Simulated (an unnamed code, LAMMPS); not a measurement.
# Charge trapping in amorphous 32Ga2O3-68GeO2 (mol %) (69 atoms), part 3 of 4

Does an extra electron or hole in amorphous 32Ga2O3-68GeO2 (mol %) (69 atoms) stay spread out, or do the atoms trap it?

unnamed code; Kohn-Sham DFT, r2SCAN, PAW (set soft_1), plane waves.

The cell: 12 Ga, 13 Ge and 44 O. The quench rate of 20 K/ps is many orders above laboratory rates. The starting topology of bonds comes from the classical model. Only the Γ point is sampled, in a cell whose shortest periodic width is 10 Å.

So far. Step 6 (An extra electron, atoms relaxed): The relaxation converged after 5 steps, 0.0322 eV below its start, with a largest force component of 0.037 eV/Å. Step 6 (An extra electron, atoms relaxed): An extra electron, atoms relaxed: the energy stands 5.94 eV above that of the reference, with a moment of 0.99 μB.

### Step 7. An extra electron, levels at the relaxed geometry

A single point at the new geometry gives levels and spin density.

Contents of input.yaml:

```yaml
crystal:
  lattice:
    - [9.97147, 0.0, 0.0]
    - [0.0, 9.97147, 0.0]
    - [0.0, 0.0, 9.97147]
  atoms:
    - { symbol: Ga, position: [0.87265, 0.99132, 0.25891] }
    - { symbol: Ga, position: [0.31843, 0.91242, 0.7801] }
    - { symbol: Ga, position: [0.05236, 0.90334, 0.54473] }
    - { symbol: Ga, position: [0.31499, 0.65643, 0.00531] }
    - { symbol: Ga, position: [0.99969, 0.30022, 0.45077] }
    - { symbol: Ga, position: [0.11222, 0.35177, 0.81665] }
    [... 57 atom lines left out ...]
    - { symbol: O, position: [0.75154, 0.1286, 0.82553] }
    - { symbol: O, position: [0.93375, 0.824, 0.16343] }
    - { symbol: O, position: [0.35962, 0.47339, 0.03873] }
    - { symbol: O, position: [0.27332, 0.72379, 0.82083] }
    - { symbol: O, position: [0.5201, 0.27258, 0.89614] }
    - { symbol: O, position: [0.40958, 0.55711, 0.30513] }
total_charge: -1
kpoints:
  mp_grid: { grid: [1, 1, 1] }
hamiltonian:
  xc: r2scan
  pseudopotentials: { kind: paw, paw: { folder: soft_1 } }
scf:
  occupations: { method: fermi_dirac, width: 0.01 }
  lower_state_search: "off"
output:
  forces: true
  stress: true
  populations: true
  dos:
    method: { smearing: { sigma: 0.15 } }
    de: 0.1
    projected: { site_lists: { Ga: [Ga], Ge: [Ge], O: [O] } }
  eigenvalues: true
  write_density: true
  write_potential: true
  volumetric_format: npy
magnetization:
  spin_polarized: true
  initial_magnetization: 1
```

Command:

```sh
$ dft run input.yaml --threads 4 --pin off --max-ram 8192MiB --backend cpu --events-out ev --progress --plain --runs-dir out
```

Numbers of over 12 decimals in the logs are rounded to 6 here.

The log of the run:

```text
[...]
Crystal: 69 atoms, lattice volume = 991.465 Å³
Basis set: ecut = 500 eV, 25269 PW (Γ), exchange–correlation on 300×300×300 points (64 copies of the dense FFT grid, shifted against one another)
Bands: 371, of which v1, the nominal top of the filled ones, is band 302 counted from 1 (301 counted from 0)
Symmetry: 1 space group operations
[...]
k-points: 1
[...]
Starting moments: Σ|m| = 1 μB on 69 of 69 sites
[...]
SCF iter   1: F=-126415.866687 eV  HF=-126452.882174 eV  |F-HF|=3.70e1  |Δ(HF+E_count)|=         —  Δρ=5.23e-2 (↑4.98e-2 ↓5.23e-2)  dr2=6.79e1  dr2_τ=1.47e0  dr2_m=2.39e-2  M=1.000 μB ∫|m|=1.082 μB  β_m=1.00  ethr=3.10e-3  ⟨swp⟩=6.0  Hψ=2814  notcnv=0  defer=16
[...]
SCF iter  17: F=-126437.093720 eV  HF=-126437.093720 eV  |F-HF|=5.73e-9  |Δ(HF+E_count)|=   5.86e-8  Δρ=5.88e-7 (↑5.88e-7 ↓5.79e-7)  dr2=1.02e-8  dr2_τ=5.26e-11  dr2_m=2.65e-10  M=0.989 μB ∫|m|=1.198 μB  ethr=1.51e-11  ⟨swp⟩=7.0  Hψ=4474  notcnv=0
SCF 1 converged in 17 iterations: F = -126437.093720 eV  dr2 = 1.02e-8
[...]
SCF converged after 17 iterations
Magnetization: 0.9888 μB (301.9944 up, 301.0056 down)
Absolute magnetization: 1.1089 μB (∫|ρ↑−ρ↓|, with the PAW one-centre terms)
[...]
Per-site moments (μB) at R_I (Å): [(0.00404798, 0.750582), (0.00598851, 0.756885), (0.00451287, 0.743130), (0.00440253, 0.742062), (0.00785064, 0.772205), [...]
Free energy (F): -126437.093720 eV
[...]
Internal energy: -126437.093030 eV  (E = F + TS)
E sigma→0 (E₀):  -126437.093375 eV
Entropy (-TS):   -0.000690 eV (-0.010 meV/atom)
Fermi energy:    5.949263 eV
[...]
--- Forces (eV/Å), atoms counted from 1 ---
  atom   1  Ga    -0.00059775    -0.01340970     0.01085908
  atom   2  Ga     0.00527162     0.01718437     0.00809452
  atom   3  Ga     0.00470123     0.00337363     0.00035847
  atom   4  Ga     0.00322923    -0.00589662    -0.01802901
  atom   5  Ga     0.00549024     0.00486547    -0.00195224
  atom   6  Ga    -0.00561546    -0.01251419    -0.00476966
  atom   7  Ga     0.00238633     0.00583694     0.00831345
  atom   8  Ga    -0.01124242    -0.00163770    -0.01731896
  atom   9  Ga    -0.01027374    -0.00271449     0.00764109
  atom  10  Ga    -0.00415575    -0.00814000    -0.00930573
  atom  11  Ga     0.00407710    -0.01219154    -0.01432733
  atom  12  Ga     0.01079844     0.00009667     0.00480580
  atom  13  Ge    -0.03011794     0.00558150    -0.01253653
  atom  14  Ge    -0.00159652    -0.00655834     0.00615772
[...]
atom  68  O      0.00253289    -0.00719826    -0.00842699
  atom  69  O     -0.00073450     0.00018287     0.02022415
  max |Σ_I F_I| component: 4.90e-5 eV/Å
--- Stress (GPa, compression-positive) ---
       -6.096921       0.391628      -0.074253
        0.391623      -3.590607       0.071731
       -0.074268       0.071734      -3.367942
  P = ⅓ Tr σ = -4.3518 GPa (-43.518 kbar)
--- Band table (eV) ---
[...]
--- Löwdin populations: 69 sites ---
  site symbol       q [e]    m [muB]
     0     Ga     11.8457     0.0306
     1     Ga     11.8584     0.0400
     2     Ga     11.8427     0.0312
[...]
68      O      6.7324     0.0024
  spilling = 0.005006 (of n_electrons = 603.000000)
```

It took 2.2 min on 4 threads of Arm Neoverse V2, shared host; peak memory 3.9 GiB.

An extra electron, levels at the relaxed geometry: the energy stands 5.94 eV above that of the reference, with a moment of 0.99 μB.

The levels nearest the highest filled one (over half full), pooled over k-points and spins:

```tsv
level less the highest filled one (eV)	occupation
-2.18	1
-2.06	1
-2.05	1
0	0.994
0.104	0.006
1.89	0
2.00	0
2.04	0
```

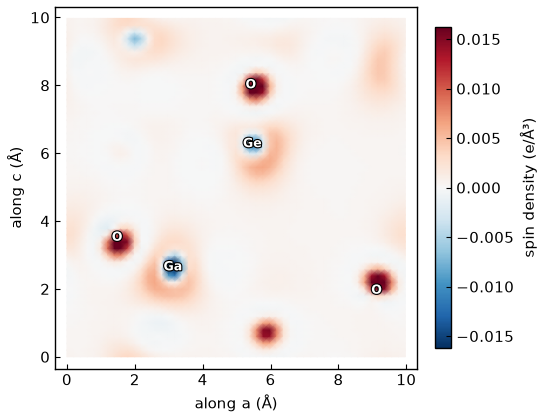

Spin density in the ac plane at fractional y = 0.652, with atoms of Ga and Ge and O within 0.2 Å of it. The map starts off the cell's origin, so that atoms lie inside it.

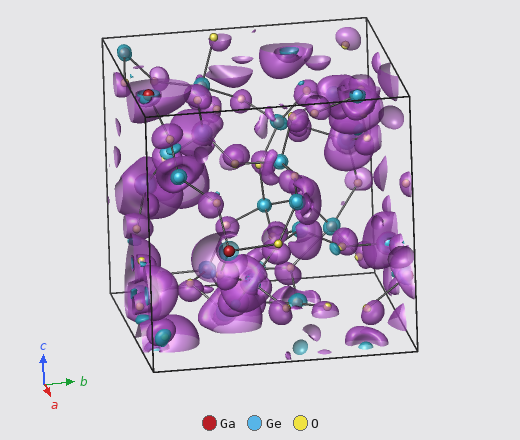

Surfaces of spin density = ±0.0034 e/Å³, which hold about 50 % of the integral of its size. The two colours are the two signs. Bonds to atoms that aren't drawn are left out.

### Step 8. Neutral at the geometry of the electron

The neutral cell at the new geometry gives the energy of that geometry without the charge.

input.yaml, the sections that differ from step 7:

```yaml
crystal:
  lattice:
    - [9.97147, 0.0, 0.0]
    - [0.0, 9.97147, 0.0]
    - [0.0, 0.0, 9.97147]
  atoms:
    [... the 69 atom lines of step 7 ...]
scf:
  occupations: { method: fixed }
output:
  forces: true
  stress: true
  populations: true
  dos:
    method: { smearing: { sigma: 0.15 } }
    de: 0.1
    projected: { site_lists: { Ga: [Ga], Ge: [Ge], O: [O] } }
  eigenvalues: true
# kpoints, hamiltonian: as in step 7
# total_charge: removed
# magnetization: removed
```

The log of the run:

```text
[...]
Crystal: 69 atoms, lattice volume = 991.465 Å³
Basis set: ecut = 500 eV, 25269 PW (Γ), exchange–correlation on 300×300×300 points (64 copies of the dense FFT grid, shifted against one another)
Bands: 370, of which v1, the nominal top of the filled ones, is band 301 counted from 1 (300 counted from 0)
Symmetry: 1 space group operations
[...]
k-points: 1
[...]
SCF iter   1: F=—  HF=-126461.815760 eV  |F-HF|=—  |Δ(HF+E_count)|=         —  Δρ=1.08e-1  dr2=7.38e1  dr2_τ=5.99e0  ethr=3.10e-3  ⟨swp⟩=5.0  Hψ=1315  notcnv=0  defer=66
[...]
SCF iter  12: F=—  HF=-126443.001955 eV  |F-HF|=—  |Δ(HF+E_count)|=   1.36e-6  Δρ=5.41e-6  dr2=2.55e-7  dr2_τ=2.48e-8  ethr=1.86e-10  ⟨swp⟩=2.0  Hψ=606  notcnv=0  defer=65
SCF iter  13: F=-126443.001955 eV  HF=-126443.001955 eV  |F-HF|=1.89e-8  |Δ(HF+E_count)|=   6.07e-8  Δρ=1.51e-6  dr2=2.33e-8  dr2_τ=1.78e-9  ethr=1.66e-11  ⟨swp⟩=12.0  Hψ=2025  notcnv=0
SCF 1 converged in 13 iterations: F = -126443.001955 eV  dr2 = 2.33e-8
[...]
SCF converged after 13 iterations
Free energy (F): -126443.001955 eV
[...]
Internal energy: -126443.001955 eV  (E = F + TS)
E sigma→0 (E₀):  -126443.001955 eV
Fermi energy:    3.832199 eV
[...]
Σ components = -126443.001955   (vs F -126443.001955, Δ=0.00e0)
--- Forces (eV/Å), atoms counted from 1 ---
  atom   1  Ga     0.00384717    -0.14074279     0.00612612
  atom   2  Ga     0.08841501    -0.00635028     0.12849456
  atom   3  Ga    -0.16881058    -0.07943040     0.01278033
  atom   4  Ga     0.00502772     0.03310343     0.05882053
[...]
atom  69  O      0.02377000     0.02891986     0.01689623
  max |Σ_I F_I| component: 5.76e-5 eV/Å
--- Stress (GPa, compression-positive) ---
       -7.205692       0.463504      -0.003548
        0.463500      -4.412524       0.097458
       -0.003559       0.097462      -4.250220
  P = ⅓ Tr σ = -5.2895 GPa (-52.895 kbar)
--- Band table (eV) ---
[...]
--- Löwdin populations: 69 sites ---
  site symbol       q [e]
     0     Ga     11.8127
     1     Ga     11.8205
     2     Ga     11.8111
[...]
68      O      6.7283
  spilling = 0.004985 (of n_electrons = 602.000000)
```

Wall time 40 s (4 threads); peak memory 2.8 GiB; 2.6 min of CPU time.

Neutral at the geometry of the electron: the energy stands 0.0296 eV above that of the reference.

### Step 9. An extra hole, atoms held

The electron count changes by one with the atoms held: a vertical process, on a uniform background, with spin and a narrow Fermi–Dirac smearing. Its energy against the neutral cell hangs on the program's zero of potential.

input.yaml: that of step 8 with these lines changed.

```diff
@@ -6,3 +6,4 @@
   atoms:
-    [... the 69 atom lines of step 7 ...]
+    [... the 69 atom lines of step 4 ...]
+total_charge: 1
 kpoints:
@@ -13,3 +14,4 @@
 scf:
-  occupations: { method: fixed }
+  occupations: { method: fermi_dirac, width: 0.01 }
+  lower_state_search: "off"
 output:
@@ -23 +25,7 @@
   eigenvalues: true
+  write_density: true
+  write_potential: true
+  volumetric_format: npy
+magnetization:
+  spin_polarized: true
+  initial_magnetization: 1
```

The log of the run:

```text
[...]
Crystal: 69 atoms, lattice volume = 991.465 Å³
Basis set: ecut = 500 eV, 25269 PW (Γ), exchange–correlation on 300×300×300 points (64 copies of the dense FFT grid, shifted against one another)
Bands: 370, of which v1, the nominal top of the filled ones, is band 301 counted from 1 (300 counted from 0)
Symmetry: 1 space group operations
[...]
k-points: 1
[...]
Starting moments: Σ|m| = 1 μB on 69 of 69 sites
[...]
SCF iter   1: F=-126417.518207 eV  HF=-126468.696874 eV  |F-HF|=5.12e1  |Δ(HF+E_count)|=         —  Δρ=5.75e-2 (↑5.51e-2 ↓5.75e-2)  dr2=8.44e1  dr2_τ=1.52e0  dr2_m=1.72e-1  M=0.610 μB ∫|m|=0.710 μB  β_m=0.30  ethr=3.10e-3  ⟨swp⟩=6.0  Hψ=2912  notcnv=0  defer=34
[...]
SCF iter   3: F=-126443.231735 eV  HF=-126447.916922 eV  |F-HF|=4.69e0  |Δ(HF+E_count)|=    5.18e0  Δρ=2.12e-2 (↑1.83e-2 ↓2.12e-2)  dr2=1.00e1  dr2_τ=1.45e-1  dr2_m=7.61e-2  M=0.382 μB ∫|m|=0.531 μB  β_m=0.30  ethr=3.10e-3  ⟨swp⟩=3.0  Hψ=1887  notcnv=0  defer=130  κ⁻¹=4.2e-1(r=2)
[...]
SCF iter   8: F=-126446.547714 eV  HF=-126446.501826 eV  |F-HF|=4.59e-2  |Δ(HF+E_count)|=   3.73e-2  Δρ=2.10e-3 (↑1.89e-3 ↓2.10e-3)  dr2=7.23e-2  dr2_τ=2.31e-3  dr2_m=1.32e-2  M=1.000 μB ∫|m|=1.133 μB  β_m=1.20  ethr=4.40e-5  ⟨swp⟩=2.0  Hψ=728  notcnv=0  defer=130
[...]
SCF iter  10: F=-126446.498230 eV  HF=-126446.531254 eV  |F-HF|=3.30e-2  |Δ(HF+E_count)|=   2.90e-4  Δρ=2.38e-3 (↑1.13e-3 ↓2.38e-3)  dr2=1.23e-1  dr2_τ=1.29e-3  dr2_m=9.59e-3  M=1.000 μB ∫|m|=1.190 μB  β_m=1.20  ethr=1.20e-5  ⟨swp⟩=1.0  Hψ=739  notcnv=0  defer=130  κ⁻¹=8.3e-3(r=2)
[...]
SCF iter  26: F=-126446.564073 eV  HF=-126446.564073 eV  |F-HF|=7.03e-9  |Δ(HF+E_count)|=   2.00e-8  Δρ=7.83e-7 (↑4.93e-7 ↓7.83e-7)  dr2=1.67e-8  dr2_τ=1.45e-10  dr2_m=8.63e-10  M=1.000 μB ∫|m|=1.203 μB  β_m=1.20  ethr=6.52e-12  ⟨swp⟩=6.0  Hψ=3926  notcnv=0  κ⁻¹=1.2e-4(r=8)
SCF iter  27: F=-126446.564073 eV  HF=-126446.564073 eV  |F-HF|=5.86e-9  |Δ(HF+E_count)|=   7.03e-9  Δρ=5.06e-7 (↑3.07e-7 ↓5.06e-7)  dr2=5.53e-9  dr2_τ=6.48e-11  dr2_m=3.47e-10  M=1.000 μB ∫|m|=1.203 μB  ethr=2.77e-12  ⟨swp⟩=5.5  Hψ=3618  notcnv=0
SCF 1 converged in 27 iterations: F = -126446.564073 eV  dr2 = 5.53e-9
[...]
SCF converged after 27 iterations
Magnetization: 1.0000 μB (301.0000 up, 300.0000 down)
Absolute magnetization: 1.2023 μB (∫|ρ↑−ρ↓|, with the PAW one-centre terms)
[...]
Per-site moments (μB) at R_I (Å): [(-4.774361576987461e-7, 0.750704), (-7.0424183989250715e-6, 0.755620), (9.043808500952454e-5, 0.741835), (-0.000282983, 0.740208), (-8.419366136769546e-5, 0.769297), [...]
Free energy (F): -126446.564073 eV
[...]
Internal energy: -126446.558180 eV  (E = F + TS)
E sigma→0 (E₀):  -126446.561126 eV
Entropy (-TS):   -0.005893 eV (-0.085 meV/atom)
Fermi energy:    3.391389 eV
[...]
Σ components = -126446.564073   (vs F -126446.564073, Δ=0.00e0)
--- Forces (eV/Å), atoms counted from 1 ---
  atom   1  Ga    -0.06615843    -0.08520381     0.13117492
  atom   2  Ga     0.15090530    -0.20215837    -0.29460322
  atom   3  Ga     0.21055036    -0.11878940     0.00850960
  atom   4  Ga     0.02397760    -0.38550555    -0.22297861
[...]
atom  69  O     -0.22538749     0.05928966    -0.00405856
  max |Σ_I F_I| component: 1.38e-4 eV/Å
--- Stress (GPa, compression-positive) ---
       -6.263391       0.370237      -0.140681
        0.370232      -3.400442       0.121137
       -0.140695       0.121134      -3.557771
  P = ⅓ Tr σ = -4.4072 GPa (-44.072 kbar)
--- Band table (eV) ---
[...]
--- Löwdin populations: 69 sites ---
  site symbol       q [e]    m [muB]
     0     Ga     11.7980    -0.0047
     1     Ga     11.8093    -0.0023
     2     Ga     11.7968    -0.0051
[...]
68      O      6.7108     0.0240
  spilling = 0.004944 (of n_electrons = 601.000000)
```

Run time: 3.2 min. Hardware: 4 threads; peak memory 3.9 GiB; 13 min of CPU time.

An extra hole, atoms held: the energy stands 3.53 eV below that of the reference, with a moment of 1.00 μB.

The levels nearest the highest filled one (over half full), pooled over k-points and spins:

```tsv
level less the highest filled one (eV)	occupation
-0.0945	1
-0.0886	1
-0.0559	1
0	0.914
0.0473	0.086
2.61	0
2.62	0
4.50	0
```

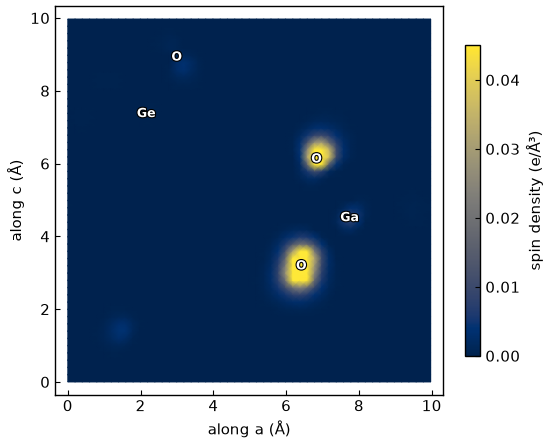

Spin density in the ac plane at fractional y = 0.285, with atoms of Ga and Ge and O within 0.2 Å of it. The map starts off the cell's origin, so that atoms lie inside it.

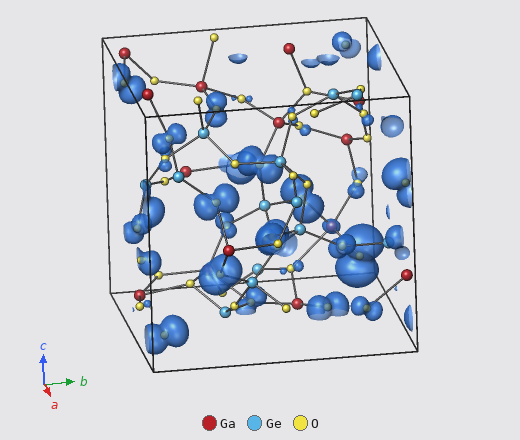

Surface of spin density = 0.0092 e/Å³, which holds about 70 % of the integral of its size. Bonds to atoms that aren't drawn are left out.

### Step 10. An extra hole, atoms relaxed

The atoms now respond to the charge; the energy gained comes from screening by the atoms, from trapping if the charge localises, and from any strain left in the reference.

Input and log are left out; they have the form of those shown for this kind of step.

Wall time 15 min (4 threads of Arm Neoverse V2, shared host); peak memory 3.8 GiB.

The relaxation converged after 10 steps, 0.417 eV below its start, with a largest force component of 0.034 eV/Å.

An extra hole, atoms relaxed: the energy stands 3.95 eV below that of the reference, with a moment of 1.00 μB.

(Continued in part 4 of 4.)

[Logs are printed without paths, hosts, clocks, repeated set-up lines and the standing remarks that a program may print on its own settings, such as how far it seeks lower states.]

[Hosts, paths, dates, database ids (printed as entryN), source tags and the programs' standing remarks are cut or masked in the printed files.]
